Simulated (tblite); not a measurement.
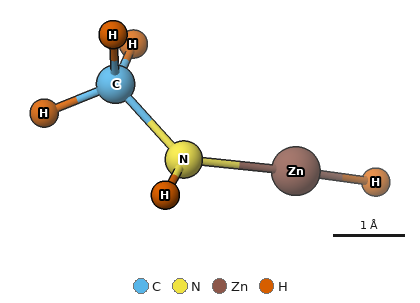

Figure 1. The structure (ball-and-stick view, seen at a tilt). Sticks mark near contacts. Bond lengths as drawn: C–H 1.09 to 1.10 Å, C–N 1.45 Å, H–N 1.01 Å, H–Zn 1.49 Å and N–Zn 1.82 Å.

Run report: CH5NZn, frequency calculation

The run: frequency calculation of CH5NZn. Method and program: GFN2-xTB, R-SCC (tblite 0.8.0).

The geometry was optimised with GFN2-xTB.

The input (job.py):
```python
import json
import numpy as np
from tblite.interface import Calculator
from tblite.interface import symbols_to_numbers
from ase.data import atomic_masses

symbols = list(map(str, np.loadtxt("molecule.xyz", skiprows=2, usecols=0, dtype=str, ndmin=1)))
numbers = np.array(symbols_to_numbers(symbols))
positions = np.loadtxt("molecule.xyz", skiprows=2, usecols=(1, 2, 3), ndmin=2) / 0.5291772

calculator = Calculator("GFN2-xTB", numbers, positions, charge=0, uhf=0)
calculator.set("verbosity", 0)
calculator.set("accuracy", 0.01)
wfn = calculator.singlepoint()
h = 0.005  # bohr
n = positions.size
H, D = np.zeros((n, n)), np.zeros((n, 3))
for a in range(n):
    g, d = [], []
    for sign in (1, -1):
        x = positions.ravel().copy()
        x[a] += sign * h
        calculator.update(x.reshape(-1, 3))
        y = calculator.singlepoint()
        g.append(y.get('gradient').ravel())
        d.append(y.get('dipole'))
    H[a], D[a] = (g[0] - g[1]) / (2 * h), (d[0] - d[1]) / (2 * h)
mass = np.repeat(atomic_masses[numbers], 3)
H = (H + H.T) / 2 / np.sqrt(np.outer(mass, mass))
# project out translations and rotations
com = positions - atomic_masses[numbers] @ positions / atomic_masses[numbers].sum()
T = [np.tile(v, len(numbers)) for v in np.eye(3)] + [np.cross(com, v).ravel() for v in np.eye(3)]
U, sv, _ = np.linalg.svd((np.array(T) * np.sqrt(mass)).T)
Q = U[:, (sv > 1e-3 * sv.max()).sum():]
w, V = np.linalg.eigh(Q.T @ H @ Q)
freq = np.sign(w) * np.sqrt(np.abs(w)) * 5140.487
inten = (((Q @ V).T / np.sqrt(mass)) @ D) ** 2
inten = inten.sum(axis=1) * 974.88
print(f"E = {wfn.get('energy'):.8f} Eh, max gradient {np.abs(wfn.get('gradient')).max():.2e} Eh/bohr")
print("mode   frequency/cm^-1   IR/(km/mol)")
for i, (v, s) in enumerate(zip(freq, inten), 1):
    print(f"{i:4d} {v:14.2f} {s:14.3f}")
zpe = freq[freq > 0].sum() / 2 / 219474.63
print(f"imaginary modes: {(freq < -10).sum()}, zero-point energy {zpe:.6f} Eh = {zpe * 2625.4996:.4f} kJ/mol")
out = {k: np.asarray(wfn.get(k)).tolist() for k in ("energy", "gradient", "charges", "dipole", "orbital-energies", "orbital-occupations")}
out.update(symbols=symbols, positions=(positions * 0.529177210903).tolist(), frequencies=freq.tolist(), intensities=inten.tolist(), zpe=zpe)
json.dump(out, open("results.json", "w"))
```

File molecule.xyz:
```
8

C     -0.674789     0.785913    -0.204537
N      0.415000     0.099709     0.469132
Zn     1.029040    -1.557352     0.052615
H     -1.214500     0.091182    -0.850744
H     -1.390155     1.191212     0.522722
H     -0.321449     1.620471    -0.826487
H      0.892441     0.768269     1.056252
H      1.264412    -2.999383    -0.218953
```

Command:
```bash
python job.py
```

The program's output:
```
E = -8.12637293 Eh, max gradient 2.87e-05 Eh/bohr
mode   frequency/cm^-1   IR/(km/mol)
   1          74.06         82.730
   2          99.91          1.811
   3         244.65         67.638
   4         293.16         97.514
   5         465.33         43.543
   6         510.90         55.679
   7        1045.84         29.271
   8        1099.55         45.308
   9        1115.65          7.234
  10        1344.25         13.593
  11        1429.71         15.698
  12        1491.68          0.857
  13        1512.05          3.023
  14        1740.93        382.373
  15        2852.33         99.385
  16        2894.88        121.716
  17        2966.26         40.239
  18        3430.05         22.165
imaginary modes: 0, zero-point energy 0.056068 Eh = 147.2076 kJ/mol
```

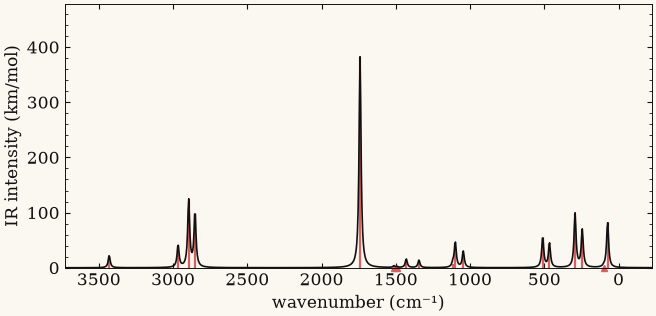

Figure 2. Harmonic infrared spectrum, unscaled: sticks (degenerate modes added up, dark ones marked on the axis) with a Lorentzian envelope of 16 cm⁻¹ full width, scaled to the tallest stick. 18 modes from 74 to 3430 cm⁻¹, none imaginary. The strongest line is at 1741 cm⁻¹ (382 km/mol).

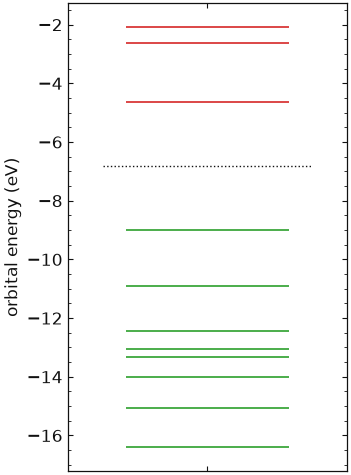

Figure 3. Orbital energies near the frontier; the dotted line parts filled from empty levels, and levels within 0.02 eV of each other stand side by side. Highest filled −9.00 eV, lowest empty −4.65 eV, 4.35 eV apart.

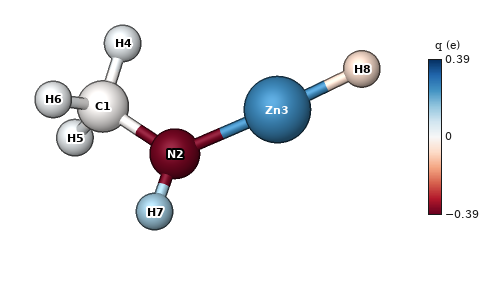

Figure 4. Mulliken charges, as the colour of each atom (ball-and-stick view, seen at a tilt; atoms are numbered from 1 in the order of the input). By element: C −0.01, N −0.37, Zn +0.25 and H −0.06 to +0.14 e.

Key numbers:

| quantity | value |
| --- | --- |
| outcome | converged |
| total energy | −8.126373 hartree |
| basis functions | 17 |
| largest force | 0.002 eV/Å |
| HOMO | −9.00 eV |
| LUMO | −4.65 eV |
| zero-point energy | 0.056068 hartree |
| dipole moment | 0.69 D |
| wavenumbers, lowest and highest | 74 and 3430 cm⁻¹ |
| hardware | 1 thread of Intel Xeon @ 2.70GHz, 189 GiB of memory available, shared host |
| peak memory | 0.067 GiB |

Timing: the tblite run behind this (8 atoms in its input) took 0.25 s of wall time on one thread of Intel Xeon at 2.7 GHz. The machine was shared, so the time is rough.
